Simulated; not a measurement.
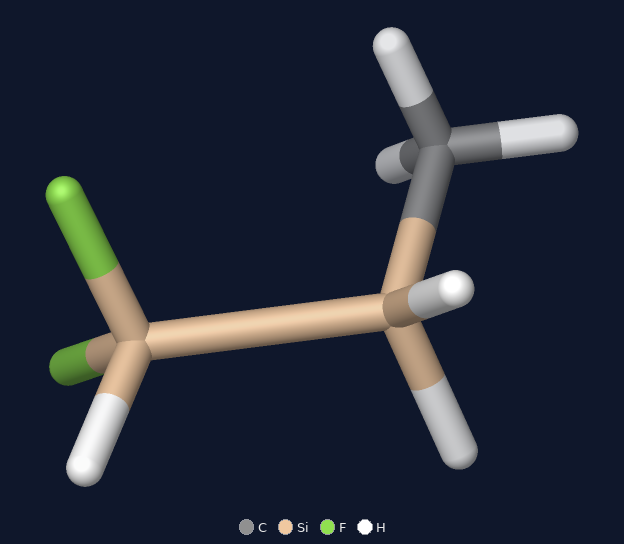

Rendered structure (stick style). Every bond is drawn as one stick, whatever its order.

The computed structure is the end point of a PBE0-D4/def2-TZVP optimisation.

Question: Which formula does it have?

Answer: CH₆F₂Si₂, 11 atoms: 1 carbon, 6 hydrogen, 2 fluorine and 2 silicon.

Question: Does it have rings?

Answer: It has no ring.

Question: Name functional groups in it.

Answer: Among them: Si–H bond.

Question: Give the symmetry (Schoenflies symbol).

Answer: Cs.

More results for the same structure follow; atom numbers are the same in all pictures, views and colours differ.

## Shape

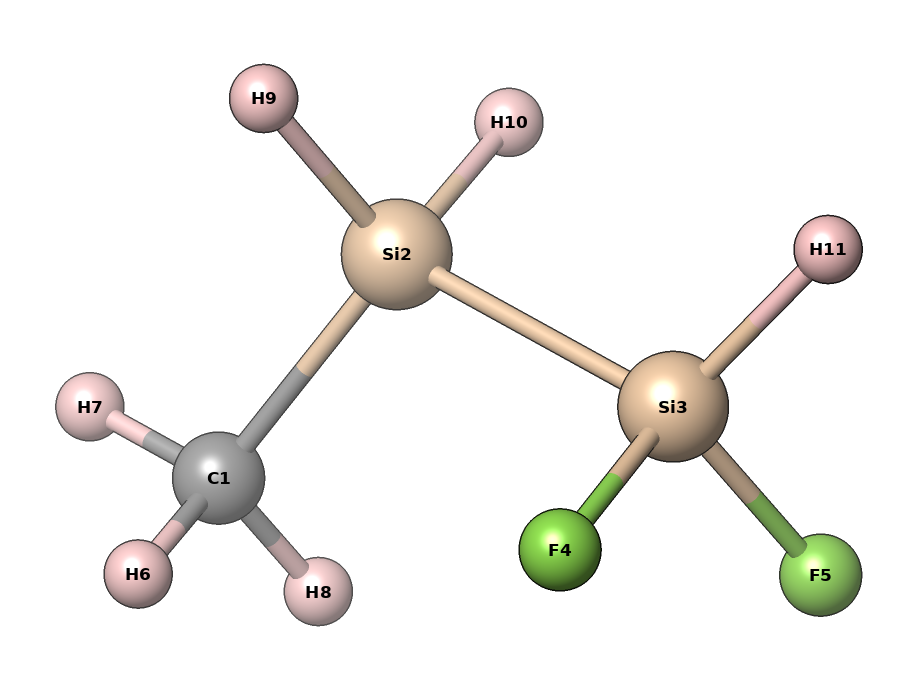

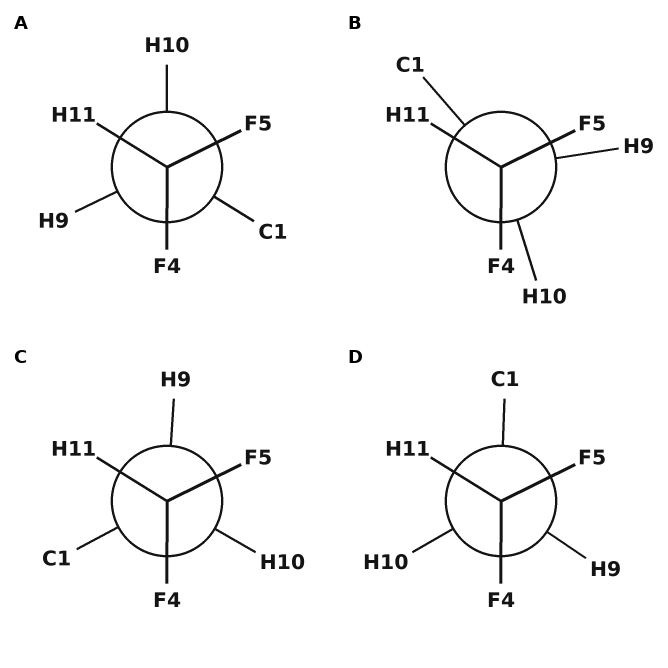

Depth is shown by fading: the farther an atom, the more it takes the colour of the background. Bonds that would overlap in a projection are set slightly apart.

Question: Which Newman projection shows the view along Si3–Si2, with Si3 in front?

Answer: A. The torsion angle F4–Si3–Si2–C1 is −58°, synclinal (gauche).

## Electronic properties

Method: RKS HSE06 (plane-wave form)-D4/def2-TZVPP.

Question: What is the HOMO–LUMO gap?

Answer: 7.07 eV.

Question: Estimate the HOMO energy (Kohn–Sham orbital).

Answer: −7.84 eV.

Question: Estimate the dispersion correction.

Answer: −17.6 kJ/mol.

## Vibrations

Harmonic vibrations computed with RKS PBE0-D4/def2-TZVP at a stationary point of the same level.

Question: List the wavenumbers.

Answer: 27 modes: 37, 97, 125, 175, 263, 337, 415, 436, 605, 673, 722, 817, 819, 843, 885, 909, 932, 933, 1277, 1451, 1452, 2205, 2212, 2229, 3057, 3144, 3146 cm⁻¹.

## Charges

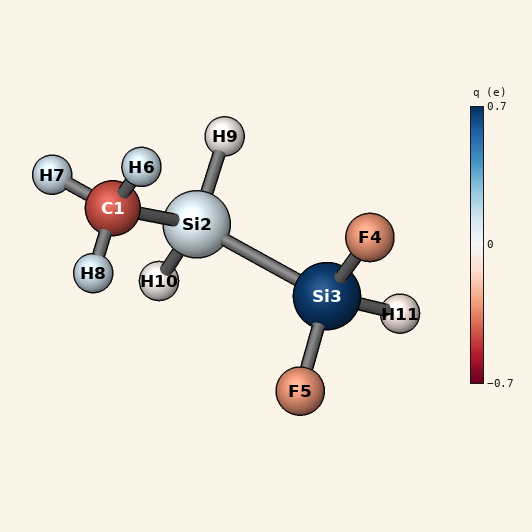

Atoms are coloured by their Mulliken charges. Properties computed with RKS ωB97M-V/def2-TZVPP.

Give the Mulliken charges atom by atom.

| atom | value (e) |
| --- | --- |
| C1 | −0.45 |
| Si2 | 0.10 |
| Si3 | 0.67 |
| F4 | −0.31 |
| F5 | −0.31 |
| H6 | 0.13 |
| H7 | 0.13 |
| H8 | 0.13 |
| H9 | −0.02 |
| H10 | −0.02 |
| H11 | −0.06 |

Mulliken values depend strongly on the basis set and can even reverse the polarity of a bond.

Wall time of the runs with 11 atoms in the input, where recorded: wB97M-V/def2-TZVPP single point, 4.3 s; PBE0-D4/def2-TZVP relaxation, 9.5 s; PBE0-D4/def2-TZVP vibrational analysis, 64 s. They ran on 4 threads of AMD EPYC 9R45. Launch command: `dft run in.yaml --threads 4 --pin off --events-out ev --progress --plain --max-ram 10444MiB`. This isn't a like-for-like benchmark. The hosts were shared with other jobs. The program was a development build.
